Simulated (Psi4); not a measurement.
## BH$_{2}$F (charge −1): property calculation

- system: BH$_{2}$F, charge −1, multiplicity 2, SMILES [BH2-]F
- method: HF/cc-pVDZ, RHF, dispersion D3(BJ), C-PCM solvent ethanol (Psi4 1.11)

The geometry comes from this level: GFN2-xTB.

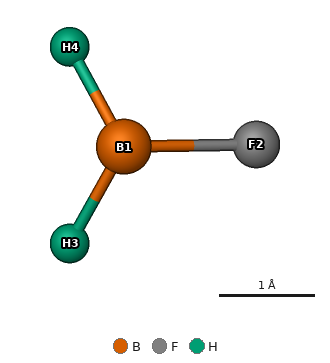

Fig. 1: The structure as given in the input (ball-and-stick view, seen on its broad side; atoms are numbered from 1 in the order of the input). Bond lengths as drawn: B–F 1.50 Å and B–H 1.24 Å.

## Input (calc.py)
```python
import psi4

psi4.set_memory(1600000000)
psi4.set_num_threads(1)
psi4.core.set_output_file('run.log', False)

mol = psi4.geometry("""
-1 2
B     -0.086340     0.304430     0.102380
F      1.031910    -0.468820     0.732960
H     -1.140340    -0.333670     0.256190
H      0.194760     0.498060    -1.091520
symmetry c1
no_reorient
no_com
""")

options = {'basis': 'cc-pVDZ', 'reference': 'rhf', 'scf_type': 'cd', 'pcm': True}
psi4.set_options(options)
psi4.pcm_helper("""
  Units = Angstrom
  Medium {
    SolverType = CPCM
    Solvent = Ethanol
  }
  Cavity {
    Type = GePol
    RadiiSet = UFF
    Scaling = False
    Area = 0.3
    Mode = Implicit
  }
""")

E, wfn = psi4.energy("hf-d3bj2b", molecule=mol, return_wfn=True)
psi4.oeprop(wfn, "MULTIPOLE(3)", "MAYER_INDICES")
print('E =', round(E, 9))
```

Run on 1 thread of Intel Xeon (Granite Rapids), 192 GiB of memory available, shared host.

Launch command:
```bash
python calc.py
```

## The program's output
```
PCM or DDX continuum solvation does not make use of molecular symmetry: further calculations in C1 point group.

   => Loading Basis Set <=

    Name: CC-PVDZ
    Role: ORBITAL
    Keyword: BASIS

   => HF-D3(BJ): Empirical Dispersion <=

        s6 =       1.000000
        s8 =       0.917100
        a1 =       0.338500
        a2 =       2.883000

         ---------------------------------------------------------
                                   SCF
                              RHF Reference
                        1 Threads,   1525 MiB Core
         ---------------------------------------------------------

  ==> Geometry <==

    Molecular point group: c1
    Full point group: C1

    Geometry (in Angstrom), charge = -1, multiplicity = 2:

       Center              X                  Y                   Z               Mass
    ------------   -----------------  -----------------  -----------------  -----------------
         B           -0.086340000000     0.304430000000     0.102380000000    11.009305360000
         F            1.031910000000    -0.468820000000     0.732960000000    18.998403162730
         H           -1.140340000000    -0.333670000000     0.256190000000     1.007825032230
         H            0.194760000000     0.498060000000    -1.091520000000     1.007825032230

  Running in c1 symmetry.

  Rotational constants: A =      5.14100  B =      0.46001  C =      0.44726 [cm^-1]
  Rotational constants: A = 154123.36824  B =  13790.82823  C =  13408.43310 [MHz]
  Nuclear repulsion =   24.681591575925811

  Charge       = -1
  Multiplicity = 2
  Electrons    = 17
  Nalpha       = 9
  Nbeta        = 8

  ==> Algorithm <==

  SCF Algorithm Type is CD.
  DIIS enabled.
  MOM disabled.
  Fractional occupation disabled.
  Guess Type is SAD.
  Energy threshold   = 1.00e-06
  Density threshold  = 1.00e-06
  Integral threshold = 1.00e-12

  ==> Primary Basis <==

  Basis Set: CC-PVDZ
    Blend: CC-PVDZ
    Number of shells: 18
    Number of basis functions: 38
    Number of Cartesian functions: 40
    Spherical Harmonics?: true
    Max angular momentum: 2
```

## Standard output
```
Traceback (most recent call last):
  [frames left out]
RuntimeError:
Fatal Error: RHF: RHF reference is only for singlets.
```

## Outcome

| quantity | value |
| --- | --- |
| outcome | refused by the program |

Some settings of this run were drawn to be unusual or wrong (reference set to RHF (from UHF)). The program refused the input: “Fatal Error: RHF: RHF reference is only for singlets.”

Timing: the Psi4 run behind this (4 atoms in its input) lasted 0.84 s of wall time on one thread of Intel Xeon 6975P-C (Granite Rapids). The machine was shared with other jobs.
